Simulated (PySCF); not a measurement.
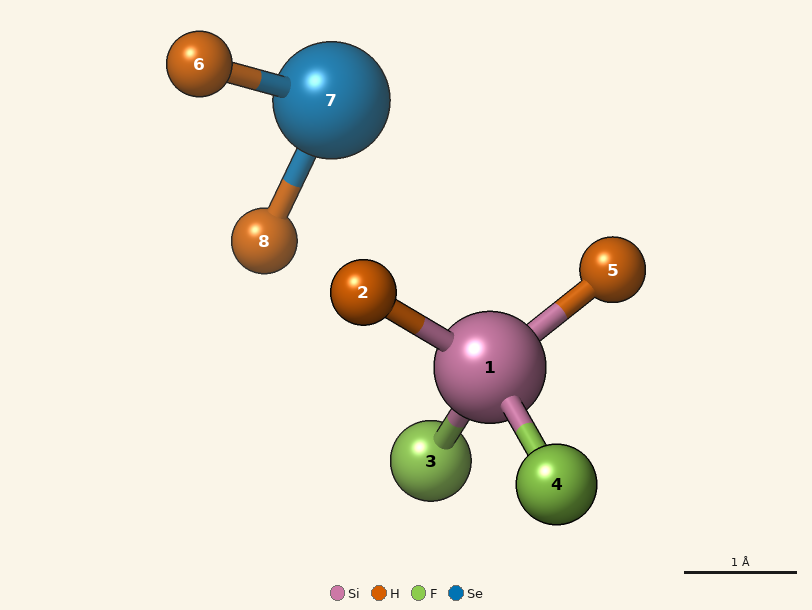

Atoms carry their numbers in the input. The computed structure is the end point of a PBE0-D4/def2-TZVP optimisation. No frequency run is at hand to confirm it as a minimum.

Which atoms are bonded, and how long are the bonds?

```tsv
bond	length (Å)
Si1–H2	1.473
Si1–F3	1.590
Si1–F4	1.590
Si1–H5	1.473
H6–Se7	1.467
Se7–H8	1.467
```

Timing: the PBE0-D4/def2-TZVP run behind this (8 atoms in its input) took 11 min on 4 threads of Intel Xeon at 2.5 GHz. The host was shared, so the time is rough.
